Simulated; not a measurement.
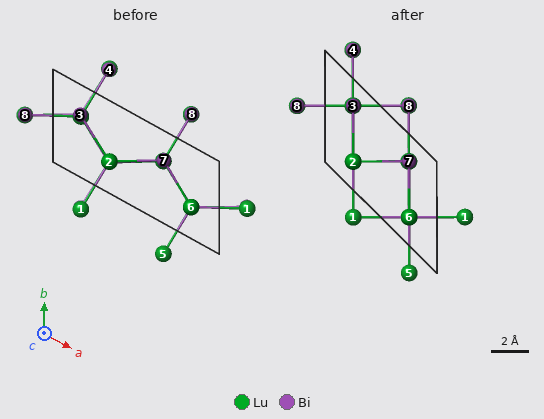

The structure of crystalline LuBi (built on the wurtzite type) before (left) and after (right) a relaxation, at one scale.

Style: ball-and-stick. Shown: the cell of the calculation, along the c axis.

Case: shaken.

Method: DFT, PBEsol, plane waves, PAW. Settings: plane-wave cutoff 420 eV; k-point mesh 4 × 4 × 4; occupations fermi dirac; smearing width 0.05 eV; no spin polarisation; cell and atoms relaxed; force threshold 0.01 eV/Å; at most 120 steps.

What changed between the two?

Lu2 moves most relative to the cell: 0.55 Å along [−1 −1 0]. Largest moves by element: Lu 0.55 Å, Bi 0.53 Å. The volume changes by −18.6 %, with a 10.440 → 8.664 Å (−17.0 %), b 5.093 → 6.127 Å (+20.3 %), c 6.074 → 6.127 Å (+0.9 %), β 90.2° → 90.0°, γ 119.0° → 135.0°. Near-neighbour distances that change, for instance: Lu2–Bi7 6.147 → 3.063 Å, Bi4–Lu5 6.139 → 3.063 Å, Bi3–Lu6 6.082 → 3.063 Å, Lu6–Bi7 2.932 → 3.063 Å. New bonds form: Bi3–Lu6 (6.08 → 3.06 Å), Bi4–Lu5 (6.14 → 3.06 Å), Lu1–Bi8 (6.08 → 3.06 Å), Lu2–Bi7 (6.15 → 3.06 Å). Among the angles between lasting bonds that change: Bi3–Lu2–Bi3 115.8° → 180.0°, Lu2–Bi3–Lu2 115.8° → 180.0°, Lu1–Bi4–Lu1 117.7° → 180.0°. The space group (tolerance 0.01 Å) goes from P1 (No. 1) to Fm-3m (No. 225). The energy falls by 281 meV per atom in 15 accepted moves (19 points after the start). Largest force component: 0.35 eV/Å at the start, 0.00024 eV/Å at the end. Pressure: 0.57 GPa at the start and 0.00 GPa at the end. The line search rejected the trial steps at points 1, 14 of the run. The SCF was repeated twice at an unchanged geometry on a basis and grid sized afresh for the cell, which shifted the energy by 5.0 meV per atom at most. The run took 22 min on 2 threads of Intel(R) Xeon(R) Platinum 8175M CPU @ 2.50GHz (Skylake/Cascade Lake), with other jobs on the host, peak memory 1.2 GiB.
